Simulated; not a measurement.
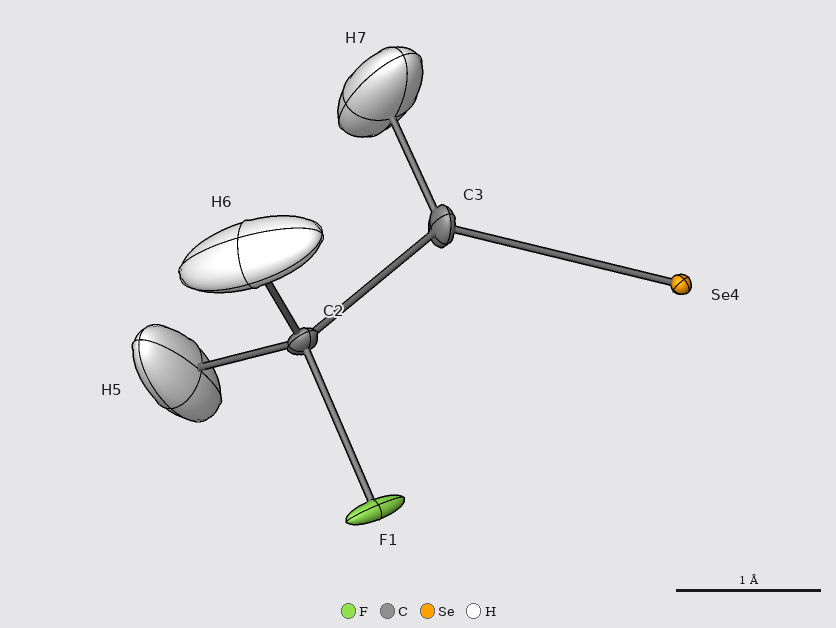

Displacement ellipsoids at the 50 % level, enlarged 1.5 times, from the internal vibrations of the free molecule (harmonic, no overall translation or rotation; no half-axis is drawn under 0.075 Å). Vibrations computed with RKS PBE0-D4/def2-TZVP. Temperature: 400 K.

### Which atom has the largest mean-square displacement?

H5, H6, with U_eq = 0.0261 Å².

### Does H5 move more along its bond or across it?

Across it: the root-mean-square amplitude is 0.092 Å along the bond and up to 0.240 Å across, since bending and torsion are softer than stretching.

List U_eq and the three principal root-mean-square amplitudes for each kind of atom.

```csv
atom,U_eq (Å²),rms amplitudes (Å)
F1,0.0042,"0.023, 0.032, 0.105"
C2,0.0025,"0.033, 0.048, 0.063"
C3,0.0037,"0.035, 0.060, 0.078"
Se4,0.00039,"0.006, 0.008, 0.032"
"H5, H6",0.0261,"0.084, 0.116, 0.240"
H7,0.0260,"0.092, 0.122, 0.234"
```

Run time: a run of the PBE0-D4/def2-TZVP vibrational analysis behind this (7 atoms in its input) took 1.8 min of wall time on 2 threads of Arm Neoverse V1. The host was shared with other jobs. The program was a development build.
